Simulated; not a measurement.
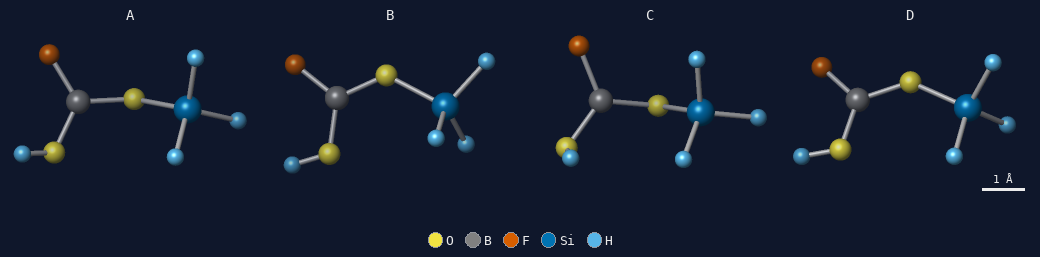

4 geometries from one relaxation of BSiH4O2F, in shuffled order. The picture is a ball-and-stick view, seen at a tilt.

The run was meant to prepare an end point of a later path (hydrogen shift) calculation, from a guessed geometry; whether the relaxed structure still is that end point isn't judged here.

Method: RKS r2SCANh/def2-SVP. Set-up: no spin polarisation; force threshold 0.02 eV/Å; at most 50 steps.

Put them in the order of the run, from the start to the converged end.

Answer. C, A, D, B. They are steps 0, 5, 13, 27, at +1.390 eV, +0.300 eV, +0.021 eV relative to the last. After 23 accepted moves (27 points after the start) the energy has fallen by 1.390 eV. Largest force component: 3.6 eV/Å at the start, 0.0054 eV/Å at the end. The line search rejected the trial steps at points 6, 11, 22, 23 of the run, counted from 0. The largest move after the best rigid fit is that of an O atom, 1.34 Å. Largest moves by element: O 1.34 Å, H 1.24 Å, F 0.78 Å, Si 0.29 Å, B 0.27 Å. Among the contacts that change: B–O 1.478 → 1.349 Å, B–F 1.426 → 1.334 Å, B–O 1.427 → 1.356 Å, H–Si 1.458 → 1.488 Å. Bond angles that change, for instance: B–O–Si 107.0° → 129.6°, B–O–H 109.8° → 113.1°, H–Si–H 107.2° → 109.9°. Among other motions, groups turn about O–Si by about 115°, B–O by about 90°, B–O by about 85°.

The r2SCANh/def2-SVP relaxation behind this (9 atoms in its input) took 79 s of wall time on 2 threads of Arm Neoverse V2, with a peak memory of 0.2 GiB. Command: `dft run input.yaml --threads 2 --pin off --max-ram 3072MiB --backend cpu --events-out ev --progress --plain --runs-dir out`. The host was shared, so the time is rough. The program was a development build.
